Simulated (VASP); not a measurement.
# Run report: C9N, single-point calculation (part 1 of 2)

The run: single-point calculation of C9N (slab, 20 atoms in the cell). Method and program: Kohn-Sham DFT of a periodic cell, PBE, VASP PAW PBE potentials, recommended, no spin polarisation (VASP 6.6.1).

It belongs to a series of runs on one base structure; here: end point A relaxed.

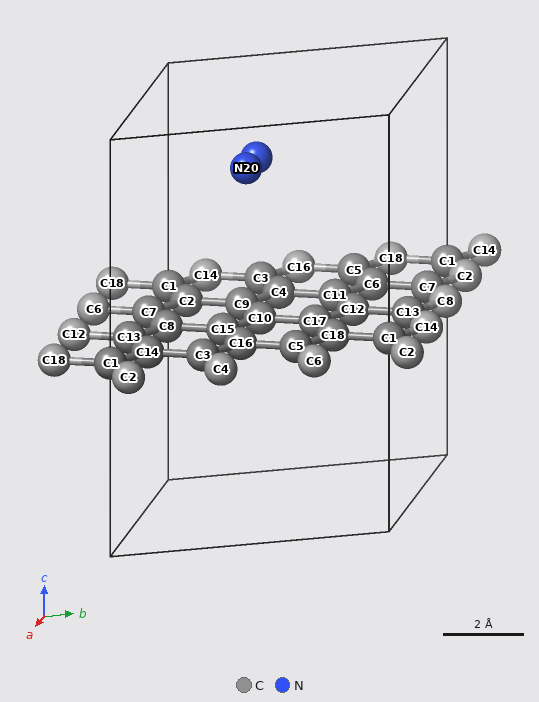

Fig. 1: The structure as given in the input (ball-and-stick view of the cell of the calculation, with the vacuum cut short, seen slightly off an axis; neighbours outside the cell are drawn fainter; atoms are numbered from 1 in the order of the input). Near neighbours in the crystal (not all of them lie inside the picture): C has 3 C at 1.41 to 1.44 Å; N has 1 N at 1.10 Å.

INCAR
```
ALGO = Fast
EDIFF = 1E-7
ENCUT = 520
GGA = PE
ISIF = 2
ISMEAR = 0
LASPH = T
LCHARG = F
LREAL = Auto
LWAVE = F
NBANDS = 57
NELM = 100
PREC = Accurate
SIGMA = 0.05
```

KPOINTS
```
k-points
0
Gamma
  2 2 1
```

POSCAR
```
C9N
1.0
    7.3980000000      0.0000000000      0.0000000000
   -3.6990000000      6.4068560000      0.0000000000
    0.0000000000      0.0000000000     13.0000000000
C N
18 2
Direct
    0.0012797027      0.0015233573      0.0634283618
    0.2220654566      0.1119099608      0.0633890528
    0.0012053465      0.3327792204      0.0634191875
    0.2221323109      0.4432456557      0.0633870419
   -0.0008247129      0.6661648169      0.0634273514
    0.2241257537      0.7786409737      0.0634284346
    0.3345356776     -0.0005740239      0.0634061172
    0.5554753264      0.1099001579      0.0634062605
    0.3325268738      0.3328503217      0.0633283713
    0.5574759821      0.4453180314      0.0633254040
    0.3346023337      0.6681911361      0.0634073662
    0.5553944234      0.7785920943      0.0634071649
    0.6658790637     -0.0004745188      0.0634282539
    0.8908293522      0.1120038348      0.0634271838
    0.6679454694      0.3348481265      0.0633853772
    0.8887227251      0.4452400061      0.0634190719
    0.6678644991      0.6661094315      0.0633886191
    0.8888017490      0.7765716107      0.0634282626
    0.3778257886      0.3950795386      0.3602254224
    0.5233230783      0.3883666685      0.3616149949
```

Run on 1 thread of Intel Xeon (Sapphire Rapids), 176 GiB of memory available, shared host.

Command:
```bash
cat potpaw_PBE.64/C/POTCAR potpaw_PBE.64/N/POTCAR > POTCAR
mpirun -np 1 vasp_std > vasp.out
```

OSZICAR
```
N       E                     dE             d eps       ncg     rms          rms(c)
DAV:   1     0.680757629584E+03    0.68076E+03   -0.32939E+04   472   0.114E+03
DAV:   2    -0.871615693547E+02   -0.76792E+03   -0.73948E+03   679   0.276E+02
DAV:   3    -0.191647448313E+03   -0.10449E+03   -0.10401E+03   536   0.107E+02
DAV:   4    -0.194553588678E+03   -0.29061E+01   -0.28956E+01   574   0.223E+01
DAV:   5    -0.194638765161E+03   -0.85176E-01   -0.85058E-01   646   0.327E+00    0.206E+01
RMM:   6    -0.185591199962E+03    0.90476E+01   -0.81085E+00   481   0.975E+00    0.120E+01
RMM:   7    -0.182317750588E+03    0.32734E+01   -0.15921E+01   522   0.137E+01    0.313E+00
RMM:   8    -0.182351043992E+03   -0.33293E-01   -0.13818E+00   512   0.446E+00    0.161E+00
RMM:   9    -0.182273019152E+03    0.78025E-01   -0.30364E-01   542   0.234E+00    0.382E-01
RMM:  10    -0.182268047972E+03    0.49712E-02   -0.20287E-01   568   0.149E+00    0.539E-01
RMM:  11    -0.182260136454E+03    0.79115E-02   -0.24015E-02   537   0.639E-01    0.274E-01
RMM:  12    -0.182254986681E+03    0.51498E-02   -0.15532E-02   557   0.387E-01    0.129E-01
RMM:  13    -0.182257243807E+03   -0.22571E-02   -0.44809E-03   583   0.209E-01    0.702E-02
RMM:  14    -0.182264040776E+03   -0.67970E-02   -0.23838E-03   545   0.146E-01    0.473E-02
RMM:  15    -0.182264514355E+03   -0.47358E-03   -0.38535E-04   555   0.570E-02    0.237E-02
RMM:  16    -0.182265590438E+03   -0.10761E-02   -0.38097E-04   573   0.534E-02    0.205E-02
RMM:  17    -0.182265781268E+03   -0.19083E-03   -0.85994E-05   562   0.266E-02    0.408E-03
RMM:  18    -0.182265825549E+03   -0.44281E-04   -0.24170E-05   561   0.121E-02    0.221E-03
RMM:  19    -0.182265832446E+03   -0.68969E-05   -0.42657E-06   530   0.546E-03    0.131E-03
RMM:  20    -0.182265838371E+03   -0.59255E-05   -0.17745E-06   453   0.271E-03    0.809E-04
RMM:  21    -0.182265839093E+03   -0.72137E-06   -0.36610E-07   444   0.147E-03    0.185E-04
RMM:  22    -0.182265839651E+03   -0.55850E-06   -0.18230E-07   415   0.935E-04    0.223E-04
RMM:  23    -0.182265839774E+03   -0.12290E-06   -0.37390E-08   300   0.531E-04    0.110E-04
RMM:  24    -0.182265839917E+03   -0.14277E-06   -0.13060E-08   285   0.382E-04    0.462E-05
RMM:  25    -0.182265839963E+03   -0.46202E-07   -0.41880E-09   240   0.292E-04
   1 F= -.18226584E+03 E0= -.18226572E+03  d E =-.235502E-03
```

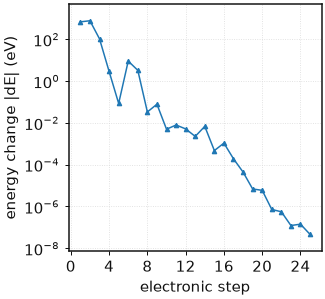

Fig. 2: Convergence of the self-consistent field: energy change |dE| against the electronic step. It takes 25 electronic steps. The density is held fixed in the first few steps, and dE rises again when its update begins.

Parts of OUTCAR
```
EDIFF = 1E-7
   ENCUT = 520
   GGA = PE
   ISIF = 2
   ISMEAR = 0
   LASPH = T
   LREAL = Auto
   NELM = 100
   PREC = Accurate

 ion  position               nearest neighbor table
   1  0.001  0.002  0.063-   2 1.41  14 1.42  18 1.44
   2  0.222  0.112  0.063-   1 1.41   9 1.42   7 1.44
   3  0.001  0.333  0.063-  14 1.41   4 1.42  16 1.44
   4  0.222  0.443  0.063-   9 1.41   3 1.42  11 1.44
   5  0.999  0.666  0.063-  18 1.41  16 1.42   6 1.44
   6  0.224  0.779  0.063-   7 1.41  11 1.42   5 1.44
   7  0.335  0.999  0.063-   6 1.41   8 1.42   2 1.44
   8  0.555  0.110  0.063-  13 1.41   7 1.42  15 1.44
   9  0.333  0.333  0.063-   4 1.41   2 1.42  10 1.44
  10  0.557  0.445  0.063-  17 1.41  15 1.42   9 1.44
  11  0.335  0.668  0.063-  12 1.41   6 1.42   4 1.44
  12  0.555  0.779  0.063-  11 1.41  13 1.42  17 1.44
  13  0.666  1.000  0.063-   8 1.41  12 1.42  14 1.44
  14  0.891  0.112  0.063-   3 1.41   1 1.42  13 1.44
  15  0.668  0.335  0.063-  16 1.41  10 1.42   8 1.44
  16  0.889  0.445  0.063-  15 1.41   5 1.42   3 1.44
  17  0.668  0.666  0.063-  10 1.41  18 1.42  12 1.44
  18  0.889  0.777  0.063-   5 1.41  17 1.42   1 1.44
  19  0.378  0.395  0.360-  20 1.10
  20  0.523  0.388  0.362-  19 1.10

  LATTYP: Found a hexagonal cell.
 ALAT       =     7.3980000000
 C/A-ratio  =     1.7572316842

  Lattice vectors:

 A1 = (   7.3980000000,   0.0000000000,   0.0000000000)
 A2 = (  -3.6990000000,   6.4068560000,   0.0000000000)
 A3 = (   0.0000000000,   0.0000000000,  13.0000000000)

Analysis of symmetry for initial positions (statically):
=====================================================================
 Subroutine PRICEL returns:
 Original cell was already a primitive cell.

 Routine SETGRP: Setting up the symmetry group for a
 hexagonal supercell.

 Subroutine GETGRP returns: Found  1 space group operations
 (whereof  1 operations were pure point group operations)
 out of a pool of 24 trial point group operations.

The static configuration has the point symmetry C_1 .

Analysis of symmetry for dynamics (positions and initial velocities):
=====================================================================
 Subroutine PRICEL returns:
 Original cell was already a primitive cell.

 Routine SETGRP: Setting up the symmetry group for a
 hexagonal supercell.

 Subroutine GETGRP returns: Found  1 space group operations
 (whereof  1 operations were pure point group operations)
 out of a pool of 24 trial point group operations.

The dynamic configuration has the point symmetry C_1 .

 Subroutine INISYM returns: Found  1 space group operations
 (whereof  1 operations are pure point group operations),
 and found     1 'primitive' translations

----------------------------------------------------------------------------------------

                                     Primitive cell

  volume of cell :     616.1730

  direct lattice vectors                    reciprocal lattice vectors
     7.398000000  0.000000000  0.000000000     0.135171668  0.078041398  0.000000000
    -3.699000000  6.406856000  0.000000000     0.000000000  0.156082796  0.000000000
     0.000000000  0.000000000 13.000000000     0.000000000  0.000000000  0.076923077

  length of vectors
     7.398000000  7.398000054 13.000000000     0.156082797  0.156082796  0.076923077

  position of ions in fractional coordinates (direct lattice)
     0.001279703  0.001523357  0.063428362
     0.222065457  0.111909961  0.063389053
     0.001205347  0.332779220  0.063419188
     0.222132311  0.443245656  0.063387042
     0.999175287  0.666164817  0.063427351
     0.224125754  0.778640974  0.063428435
     0.334535678  0.999425976  0.063406117
     0.555475326  0.109900158  0.063406261
     0.332526874  0.332850322  0.063328371
     0.557475982  0.445318031  0.063325404
     0.334602334  0.668191136  0.063407366
     0.555394423  0.778592094  0.063407165
     0.665879064  0.999525481  0.063428254
     0.890829352  0.112003835  0.063427184
     0.667945469  0.334848126  0.063385377
     0.888722725  0.445240006  0.063419072
     0.667864499  0.666109431  0.063388619
     0.888801749  0.776571611  0.063428263
     0.377825789  0.395079539  0.360225422
     0.523323078  0.388366668  0.361614995

  ion indices of the primitive-cell ions
   primitive index   ion index
                 1           1
                 2           2
                 3           3
                 4           4
                 5           5
                 6           6
                 7           7
                 8           8
                 9           9
                10          10
                11          11
                12          12
                13          13
                14          14
                15          15
                16          16
                17          17
                18          18
                19          19
                20          20

----------------------------------------------------------------------------------------

 KPOINTS: k-points

Automatic generation of k-mesh.
 Grid dimensions read from file:
 generate k-points for:    2    2    1

 Generating k-lattice:

  Cartesian coordinates                     Fractional coordinates (reciprocal lattice)
     0.067585834  0.039020699  0.000000000     0.500000000 -0.000000000  0.000000000
     0.000000000  0.078041398  0.000000000     0.000000000  0.500000000  0.000000000
     0.000000000  0.000000000  0.076923077     0.000000000  0.000000000  1.000000000

  Length of vectors
     0.078041399  0.078041398  0.076923077

  Shift w.r.t. Gamma in fractional coordinates (k-lattice)
     0.000000000  0.000000000  0.000000000

 Subroutine IBZKPT returns following result:
 ===========================================

 Found      4 irreducible k-points:

 Following reciprocal coordinates:
            Coordinates               Weight
  0.000000  0.000000  0.000000      1.000000
  0.500000  0.000000  0.000000      1.000000
  0.000000  0.500000  0.000000      1.000000
  0.500000  0.500000  0.000000      1.000000
   k-points           NKPTS =      4   k-points in BZ     NKDIM =      4   number of bands    NBANDS=     57
   number of dos      NEDOS =    301   number of ions     NIONS =     20
   total plane-waves  NPLWV = 307328
   dimension x,y,z NGX =    56 NGY =   56 NGZ =   98
   dimension x,y,z NGXF=   112 NGYF=  112 NGZF=  196
   ions per type =              18   2
   NGX,Y,Z   is equivalent  to a cutoff of  12.58, 12.58, 12.53 a.u.
   NGXF,Y,Z  is equivalent  to a cutoff of  25.17, 25.17, 25.06 a.u.
 SYSTEM =  unknown system
   PREC   = accura    normal or accurate (medium, high low for compatibility)
   ISTART =      0    job   : 0-new  1-cont  2-samecut
   ICHARG =      2    charge: 1-file 2-atom 10-const
   ISPIN  =      1    spin polarized calculation?
   LNONCOLLINEAR =      F non collinear calculations
   LSORBIT =      F    spin-orbit coupling
   LASPH  =      T    aspherical Exc in radial PAW
   ENCUT  =  520.0 eV  38.22 Ry    6.18 a.u.  13.76 13.76 24.17*2*pi/ulx,y,z
   NELM   =    100;   NELMIN=  2; NELMDL= -5     # of ELM steps
   EDIFF  = 0.1E-06   stopping-criterion for ELM
   LREAL  =      T    real-space projection
   EDIFFG = 0.1E-05   stopping-criterion for IOM
   NSW    =      0    number of steps for IOM
   IBRION =     -1    ionic relax: 0-MD 1-quasi-New 2-CG
   NFREE  =      0    steps in history (QN), initial steepest desc. (CG)
   ISIF   =      2    stress and relaxation
   ISYM   =      2    0-nonsym 1-usesym 2-fastsym
   POTIM  = 0.5000    time-step for ionic-motion
   TEBEG  =    0.0;   TEEND  =   0.0 temperature during run
   PSTRESS=    0.0 pullay stress
   NELECT =      82.0000    total number of electrons
   NUPDOWN=      -1.0000    fix difference up-down
   EMIN   =  10.00;   EMAX   =-10.00  energy-range for DOS
   EFERMI =   0.00;   METHOD = LEGACY
   ISMEAR =     0;   SIGMA  =   0.05  broadening in eV -4-tet -1-fermi 0-gaus
   EFERMI_NEDOS =   21; number of points for ismear=-14 and -15
   IALGO  =     68    algorithm
   IMIX   =      4    mixing-type and parameters
     AMIX     =   0.40;   BMIX     =  1.00
     AMIX_MAG =   1.60;   BMIX_MAG =  1.00
  volume/ion in A,a.u.               =      30.81       207.91
  Fermi-wavevector in a.u.,A,eV,Ry     =   0.835818  1.579468  9.504925  0.698592
  Thomas-Fermi vector in A             =   1.949440
   LORBIT       =      0    0 simple, 1 ext, 2 COOP (PROOUT), +10 PAW based schemes
   GGA     = PE    functional components
   LHFCALC =     F    Hartree Fock is set to
   AEXX    =    0.0000 exact exchange contribution
   IVDW    =     0    specifies the selected vdW correction
   LEPSILON=     F    determine dielectric tensor
   LRPA    =     F    only Hartree local field effects (RPA)
 non-spin polarized calculation
 RMM-DIIS sequential band-by-band and
 Gauss-broadening in eV      SIGMA  =   0.05
  energy-cutoff  :      520.00
  volume of cell :      616.17
 maximum number of plane-waves:     16651
 NGX is ok and might be reduce to    56
   NGX = 27   NGY = 27   NGZ = 49

 number of electron      82.0000001 magnetization

 Free energy of the ion-electron system (eV)
  ---------------------------------------------------
  ext. energy  EPLUGINS =         0.00000000
  ---------------------------------------------------
  free energy    TOTEN  =      -182.26583996 eV

  energy without entropy =     -182.26560446  energy(sigma->0) =     -182.26572221

 E-fermi :  -1.6917     XC(G=0):  -3.9419     alpha+bet : -3.2098

 val. band max:       -1.8002325025   @ k =   0.0000   0.0000   0.0000
 cond. band min:      -1.5827095187   @ k =   0.0000   0.0000   0.0000
 fundamental gap:      0.2175229838
 Fermi energy:        -1.6916980274
```

Timing: the PBE single point behind this (20 atoms in its input) took 6.4 min of wall time on one MPI rank of Intel Xeon Platinum 8488C (Sapphire Rapids). The machine was shared, so the time is rough.
